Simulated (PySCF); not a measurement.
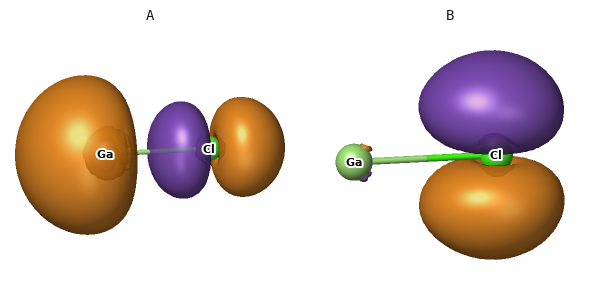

*GaCl. Two frontier orbitals, each drawn at the value that holds 80 % of its norm (orange and purple are the two phases), in no order; of a degenerate pair one member is drawn.*

Method: PySCF, PBE0/pcseg-1, non-relativistic, at a bond length of 2.246 Å.

**Name the orbitals and rank them from lowest to highest energy.**

Orbital B: π, occupied, −8.84 eV; mainly on Cl (95 %).
Orbital A: σ, occupied, −7.64 eV; shared between the atoms (Ga 65 %, Cl 35 %).
